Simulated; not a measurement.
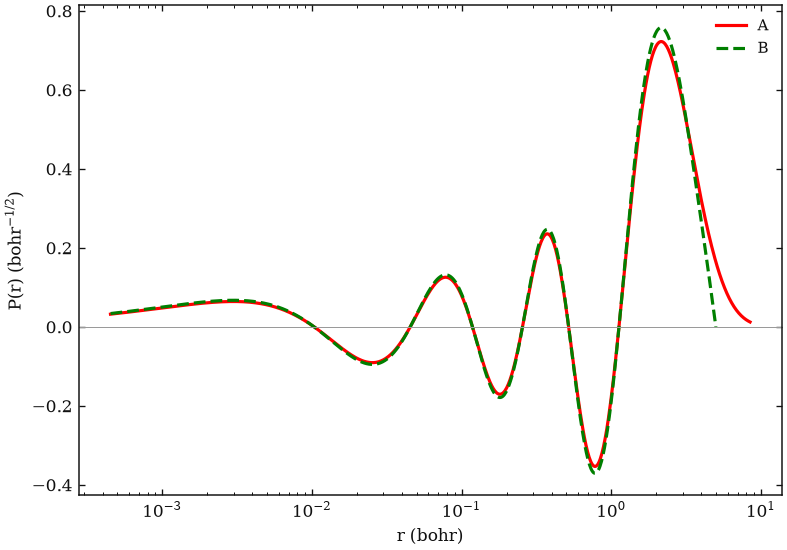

Atomic roentgenium (Rg) in [Rn] 5f14 6d10 7s1 (high spin) was computed in two surroundings: the free atom or ion; the hard spherical wall at 5 bohr. All numbers are computed, not measured: scalar-relativistic Kohn-Sham, PBE, spin-polarised, spherical densities, finite nucleus (the in-house radial solver).

The plot shows P(r) = r R(r) of the 7s up orbital in both runs (large components where relativistic).

Assign A and B.

Answer. A is the free atom or ion (⟨r⟩ = 2.57 bohr, eigenvalue −8.61 eV); B is the hard spherical wall at 5 bohr (⟨r⟩ = 2.39 bohr, eigenvalue −6.93 eV). The tighter surroundings squeeze the orbital.

Timing: of two timed runs behind this, the shorter needed 0.39 s of wall time and the longer 0.44 s, on one thread (processor not recorded).
